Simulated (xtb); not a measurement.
# Geometry relaxation of C₄H₈OSi (part 5 of 5)

C₄H₈OSi; GFN1-xTB (xtb 6.7.1). The geometry comes from this level: GFN2-xTB.

Geometry of the input (Å):
```
O  -1.8887  -0.9049  1.2381
C  -0.9121  -0.2887  0.9138
C  0.3753  0.0782  1.6233
C  0.7429  0.9518  0.4120
C  -0.4985  0.4242  -0.3370
Si -0.1473  -0.7888  -1.7690
H  1.0287  -0.7781  1.7843
H  0.2409  0.5939  2.5724
H  1.7015  0.7211  -0.0496
H  0.7031  2.0190  0.6221
H  -1.2094  1.1790  -0.6725
H  0.8047  -1.7961  -1.2966
H  0.4603  -0.0089  -2.8499
H  -1.4014  -1.4016  -2.1914
```

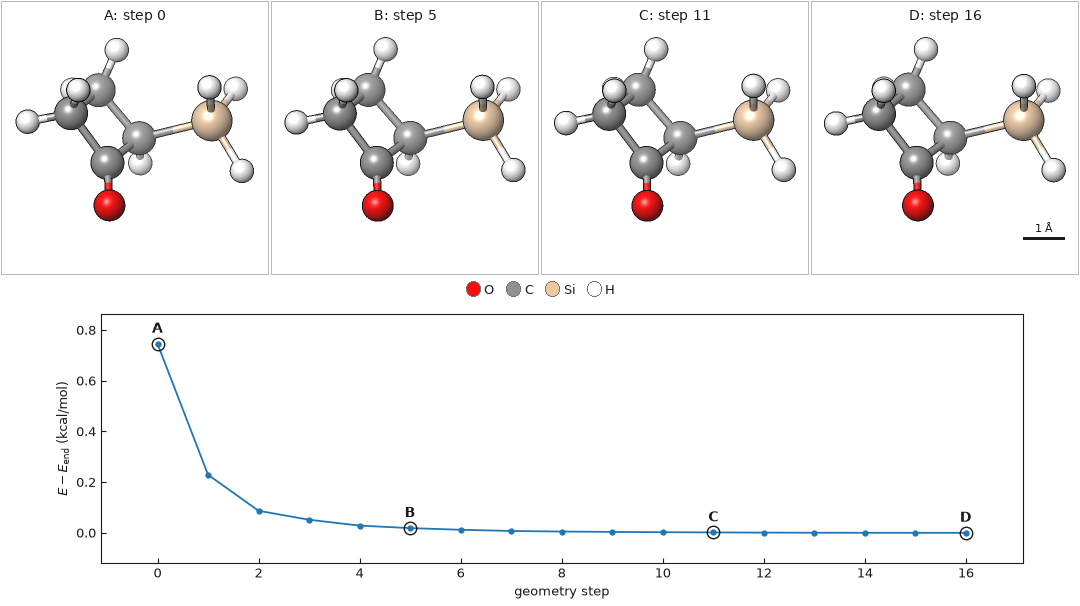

**Figure 1.** Frames of the relaxation (ball-and-stick view, seen at a tilt) above the curves, on which the letters mark them (steps are counted from 0).

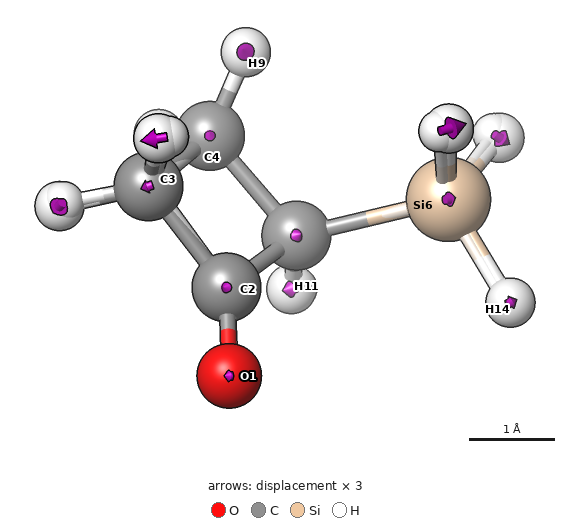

**Figure 2.** Start (faint) and end (solid) with the displacements as pink arrows, magnified 3 times (ball-and-stick view, seen at a tilt). The two geometries are laid on each other by the best rigid fit. The largest move after the best rigid fit is that of H12, 0.13 Å. Largest moves by element: H 0.13 Å, Si 0.06 Å, C 0.05 Å, O 0.04 Å. Distances before and after: C4–C5 1.543 → 1.566 Å, C2–C5 1.498 → 1.520 Å, Si6–H12 1.464 → 1.453 Å, C5–H11 1.090 → 1.099 Å. Among the angles that change: C2–C5–H11 114.0° → 109.6°, C2–C5–Si6 112.0° → 115.8°, C4–C5–H11 115.9° → 112.9°. The energy falls by 0.75 kcal/mol in 16 geometry steps. (Atoms are counted from 1 in the order of the input.)

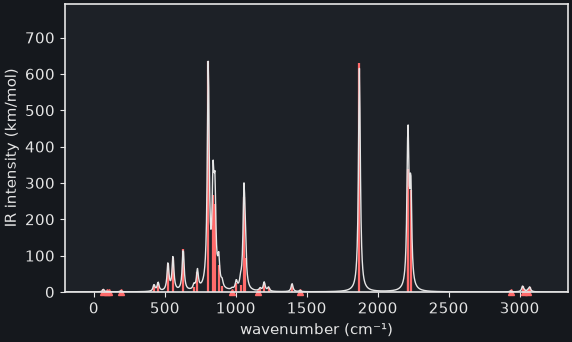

**Figure 3.** Harmonic infrared spectrum, unscaled: sticks (degenerate modes added up, dark ones marked on the axis) with a Lorentzian envelope of 16 cm⁻¹ full width, scaled to the tallest stick. 36 modes from 67 to 3071 cm⁻¹, none imaginary. The strongest line is at 806 cm⁻¹ (635 km/mol).

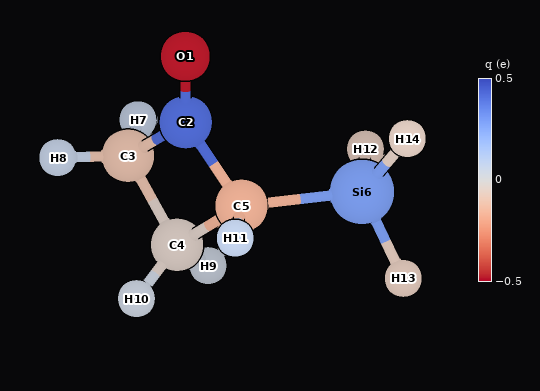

**Figure 4.** Mulliken charges, as the colour of each atom (ball-and-stick view, seen at a tilt; atoms are numbered from 1 in the order of the input). By element: O −0.48, C −0.16 to +0.42, Si +0.28 and H −0.07 to +0.08 e.

## Results in brief

```csv
quantity,value
outcome,converged
electrons treated,34
total energy,−19.304237 hartree
dispersion energy,−0.005427 hartree
basis functions,46
HOMO,−11.67 eV
LUMO,−7.48 eV
zero-point energy,0.102862 hartree
dipole moment,3.93 D
"wavenumbers, lowest and highest",67 and 3071 cm⁻¹
hardware,"1 thread of AMD EPYC 7571, 176 GiB of memory available, shared host"
wall time,3 s
peak memory,0.068 GiB
```
